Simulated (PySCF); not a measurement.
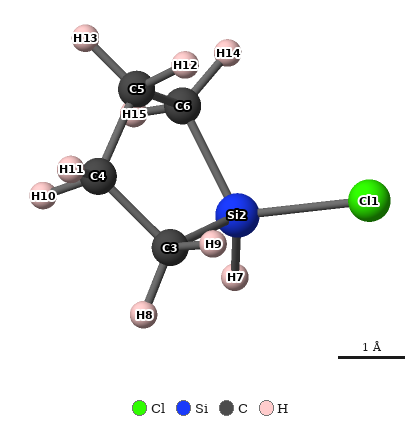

Figure 1. The structure (ball-and-stick view, seen at a tilt; atoms are numbered from 1 in the order of the input). Bond lengths as drawn: Cl–Si 2.08 Å, C–C 1.53 to 1.54 Å, C–H 1.10 Å, C–Si 1.88 to 1.89 Å and H–Si 1.49 Å.

**Two runs on C$_{4}$H$_{9}$ClSi**

System: C$_{4}$H$_{9}$ClSi, SMILES Cl[SiH]1CCCC1.
Method of run A: GIAO PBE0/6-31G NMR shielding, non-relativistic, gas phase (PySCF 2.14.0).

The geometry comes from this level: PBE0-D3(BJ)/def2-SVP. Text and figures count atoms from 1; the logs count them from 0 in places.

## Input, run A
```
{"job": {"kind": "nmr", "xc": "PBE0", "basis": "6-31G", "pop": true}, "charge": 0, "multiplicity": 1}
Cl     2.054234     5.055669     1.327410
Si     1.724783     3.297345     0.262400
C      2.527808     1.824417     1.130746
C      1.359187     0.838796     1.312833
C      0.066562     1.630591     1.542914
C     -0.052436     2.699346     0.445244
H      2.170940     3.562090    -1.135159
H      3.379968     1.389622     0.587456
H      2.908191     2.168462     2.107007
H      1.245309     0.230161     0.398369
H      1.547430     0.130374     2.135526
H      0.117617     2.125589     2.528978
H     -0.812093     0.966156     1.571238
H     -0.777488     3.492399     0.678620
H     -0.364574     2.239546    -0.509486
```

The first line tells a small driver script what to run in PySCF; the rest is the geometry in Å.

Hardware: 1 CPU thread, shared host.

## Output (run A)
```
coarse grid: 13176 points
cycle   1  E = -907.0113612440  dE =  5.859e-01  |g| = 4.371e-01  |ddm| = 3.387e+00
cycle   2  E = -907.0020283089  dE =  9.333e-03  |g| = 4.809e-01  |ddm| = 1.158e+00
cycle   3  E = -907.0695876270  dE = -6.756e-02  |g| = 2.988e-02  |ddm| = 5.974e-01
cycle   4  E = -907.0697988661  dE = -2.112e-04  |g| = 1.605e-02  |ddm| = 7.637e-02
cycle   5  E = -907.0698823558  dE = -8.349e-05  |g| = 1.289e-03  |ddm| = 2.646e-02
cycle   6  E = -907.0698829789  dE = -6.231e-07  |g| = 4.015e-04  |ddm| = 3.258e-03
final grid: 116856 points
cycle   7  E = -907.0089816282  dE = -1.125e-05  |g| = 6.776e-03  |ddm| = 1.807e-02
cycle   8  E = -907.0089757380  dE =  5.890e-06  |g| = 8.221e-03  |ddm| = 1.619e-02
cycle   9  E = -907.0089943935  dE = -1.866e-05  |g| = 3.407e-04  |ddm| = 9.160e-03
cycle  10  E = -907.0089944292  dE = -3.562e-08  |g| = 8.577e-05  |ddm| = 6.944e-04
cycle  11  E = -907.0089944314  dE = -2.269e-09  |g| = 1.907e-05  |ddm| = 1.554e-04
cycle  12  E = -907.0089944315  dE = -1.107e-10  |g| = 6.399e-06  |ddm| = 3.748e-05
converged SCF energy = -907.0089944315

GIAO shielding tensors (ppm)
atom      isotropic    diamagn.    paramagn.     s11        s22        s33       span
  0 Cl    1010.358    1145.892    -135.534    977.696    999.129   1054.249     76.553
  1 Si     385.449     877.941    -492.492    327.890    412.759    415.699     87.809
  2 C      181.613     247.091     -65.478    166.374    180.625    197.840     31.466
  3 C      171.371     245.852     -74.481    149.598    176.454    188.063     38.465
  4 C      171.997     240.934     -68.937    151.347    177.471    187.174     35.826
  5 C      181.295     248.508     -67.213    172.316    182.936    188.633     16.318
  6 H       27.601      27.723      -0.121     23.174     25.686     33.944     10.770
  7 H       31.354      28.213       3.141     26.162     28.859     39.041     12.879
  8 H       31.806      30.211       1.595     26.470     30.085     38.863     12.393
  9 H       31.321      29.327       1.993     26.179     28.975     38.808     12.629
 10 H       30.507      31.313      -0.806     24.730     28.192     38.600     13.870
 11 H       30.873      31.905      -1.033     26.738     28.420     37.460     10.722
 12 H       30.609      28.763       1.846     24.748     28.280     38.799     14.050
 13 H       31.635      29.856       1.778     26.900     28.856     39.149     12.249
 14 H       31.827      28.472       3.354     26.640     28.922     39.918     13.278
```

Run B used a changed input.

## The two runs side by side

| quantity | run A | run B |
| --- | --- | --- |
| outcome | converged | converged |
| total energy (hartree) | −907.008994 | −896.975858 |
| HOMO (eV) | −8.02 | −6.10 |
| LUMO (eV) | 0.58 | 4.62 |
| dipole moment (D) | 3.12 | 2.86 |
| shielding of Cl1 (ppm) | 1010.4 | 1183.9 |
| shielding of Si2 (ppm) | 385.4 | 487.2 |
| shielding of C3 (ppm) | 181.6 | 218.6 |
| shielding of C4 (ppm) | 171.4 | 203.5 |
| shielding of C5 (ppm) | 172.0 | 203.3 |
| shielding of C6 (ppm) | 181.3 | 219.4 |
| shielding of H7 (ppm) | 27.6 | 29.5 |
| SCF iterations | 12 | 11 |
| basis functions | 80 | 47 |
| wall time (shared host) | 8.4 s | 4.3 s |

What was changed in the input?

The change (lines with − go, lines with + come):
```diff
-"basis": "6-31G"
+"basis": "STO-3G"
```

The total energy of run B is 6295.9 kcal/mol higher, which measures the change of settings and not a stability. The HOMO goes from −8.02 to −6.10 eV. The LUMO goes from 0.58 to 4.62 eV. The dipole moment goes from 3.12 to 2.86 D. Of all shieldings, the largest change is that of Cl1, by +173.6 ppm. The SCF takes 11 iterations against 12. The basis functions go from 80 to 47.

## Output (run B)
```
coarse grid: 13176 points
cycle   1  E = -896.9735762534  dE =  4.646e-02  |g| = 3.303e-01  |ddm| = 4.610e+00
cycle   2  E = -896.9959801235  dE = -2.240e-02  |g| = 2.622e-01  |ddm| = 1.085e+00
cycle   3  E = -897.0208561633  dE = -2.488e-02  |g| = 2.188e-02  |ddm| = 4.455e-01
cycle   4  E = -897.0210137334  dE = -1.576e-04  |g| = 7.185e-03  |ddm| = 4.852e-02
cycle   5  E = -897.0210323791  dE = -1.865e-05  |g| = 7.490e-04  |ddm| = 1.216e-02
cycle   6  E = -897.0210326226  dE = -2.435e-07  |g| = 1.632e-04  |ddm| = 1.771e-03
final grid: 116856 points
cycle   7  E = -896.9758524739  dE = -5.292e-06  |g| = 3.967e-03  |ddm| = 1.322e-02
cycle   8  E = -896.9758535242  dE = -1.050e-06  |g| = 3.558e-03  |ddm| = 1.062e-02
cycle   9  E = -896.9758575971  dE = -4.073e-06  |g| = 1.551e-04  |ddm| = 5.071e-03
cycle  10  E = -896.9758576045  dE = -7.423e-09  |g| = 2.065e-05  |ddm| = 2.312e-04
cycle  11  E = -896.9758576046  dE = -1.307e-10  |g| = 3.624e-06  |ddm| = 3.181e-05
converged SCF energy = -896.9758576046

GIAO shielding tensors (ppm)
atom      isotropic    diamagn.    paramagn.     s11        s22        s33       span
  0 Cl    1183.939    1126.131      57.809   1082.977   1221.024   1247.817    164.839
  1 Si     487.244     866.183    -378.939    419.482    518.995    523.254    103.772
  2 C      218.567     242.738     -24.171    205.902    213.898    235.899     29.997
  3 C      203.547     249.139     -45.592    181.947    212.415    216.278     34.331
  4 C      203.279     244.945     -41.667    182.466    212.253    215.118     32.652
  5 C      219.416     247.045     -27.629    209.838    213.851    234.559     24.721
  6 H       29.532      29.535      -0.003     24.762     27.256     36.577     11.816
  7 H       31.730      29.276       2.454     25.856     28.148     41.185     15.329
  8 H       31.781      27.383       4.397     26.018     29.640     39.684     13.666
  9 H       31.726      36.592      -4.865     26.733     28.350     40.096     13.363
 10 H       31.230      32.552      -1.322     25.028     27.689     40.973     15.944
 11 H       31.473      30.597       0.876     27.326     28.233     38.859     11.533
 12 H       31.303      33.441      -2.138     24.968     27.737     41.203     16.235
 13 H       31.770      29.085       2.685     26.081     28.557     40.672     14.591
 14 H       31.978      34.081      -2.103     26.833     27.996     41.105     14.273
```
